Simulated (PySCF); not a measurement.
## Electronic structure of C4H9O (SMILES C[C](C)CO) (doublet) in real space

```xyz
14

C    -0.3530    1.4390   -0.4030
C     0.1668    0.0553   -0.2543
C     1.5485   -0.1596    0.2416
C    -0.7779   -1.0924   -0.2877
O    -1.2584   -1.4634    1.0089
H     0.4264    2.1071   -0.7680
H    -0.7016    1.8512    0.5536
H    -1.1954    1.4678   -1.0938
H     1.5923   -0.1167    1.3369
H     2.2231    0.6067   -0.1383
H     1.9167   -1.1411   -0.0526
H    -0.2855   -1.9978   -0.6540
H    -1.6360   -0.8671   -0.9379
H    -1.6667   -0.6895    1.4115
```

Geometry: GFN2-xTB.

Computed with PySCF, UKS B3LYP, pcH-1 on C H O, non-relativistic, mean-field spin-orbit, GIAO.

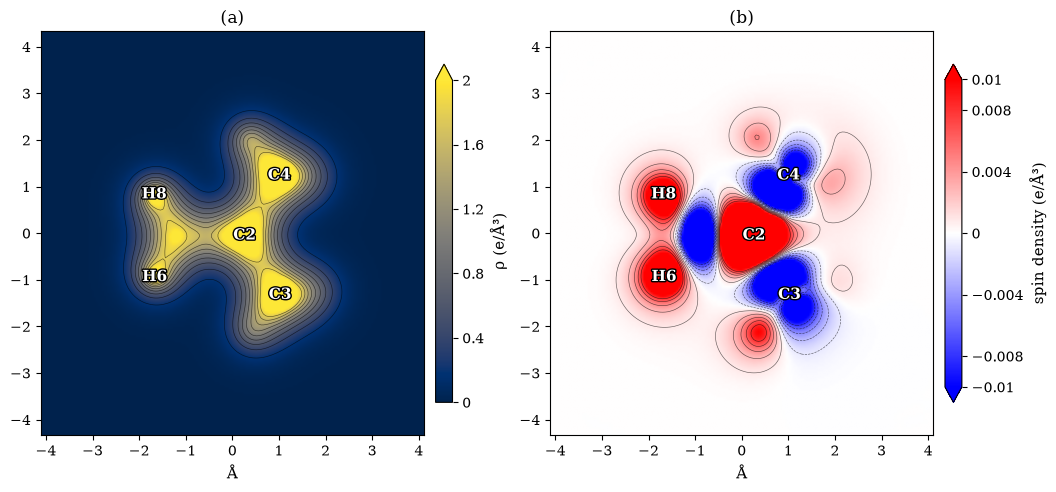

Figure 1. (a) electron density; (b) spin density (α minus β) on the plane of atoms C3, C2 and C4.

**What do the fields say about this system?**

- The plane passes through C and H nuclei.
- C–C (1.48 Å): the density is about 1.8 e/Å³ at the midpoint.
- The unpaired spin (1 electron) lies mostly on C2 (about 0.6), in electrons by Hirshfeld's partition.

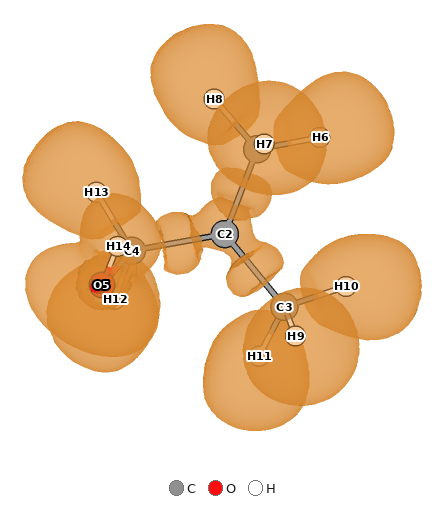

Figure 2. Isosurface of the ELF at 0.75 (orange), seen at a tilt. Only the valence region is drawn (cores and ρ < 0.01 e/Å³ removed).

**What do the ELF domains correspond to?**

The ELF exceeds this value in eight regions around hydrogen nuclei, one region on C in which the atom's valence shell and bonds are merged and one joined region spread over several atoms (H, O), in which their bonds and any lone pairs are merged. Along the contacts the grid gives the following. C–O (1.43 Å): the ELF peaks at about 0.90 between the atoms, as expected for a polar covalent bond. C–C (1.48 Å): the ELF peaks at about 0.95 between the atoms; localised, covalent bonding.

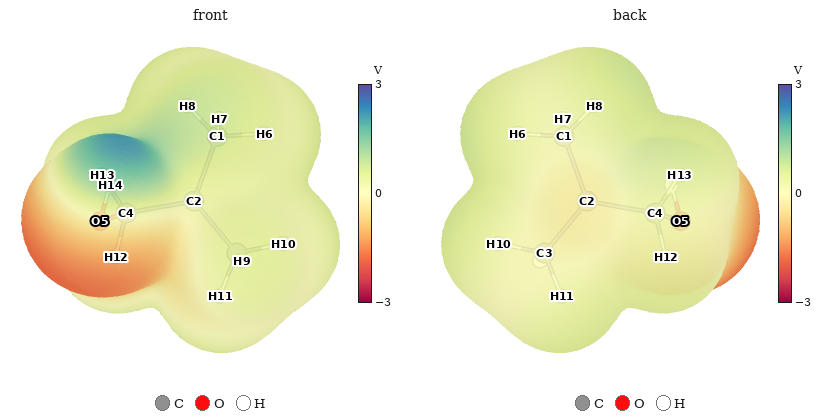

Figure 3. The molecular electrostatic potential painted on the density surface at 0.002 e/bohr³, seen from the front and from behind; the colour scale runs from red (negative) to blue (positive).

**Describe the electrostatic potential map.**

The most negative region (about −1.8 V, or −42 kcal/mol for a unit charge) lies over O5, the most positive (about +2.2 V, or +51 kcal/mol for a unit charge) over H14. O5 is a likely acceptor of a hydrogen bond.

Cost: the PySCF run behind this (14 atoms in its input) took 96 s (wall time) on one thread (processor not recorded).
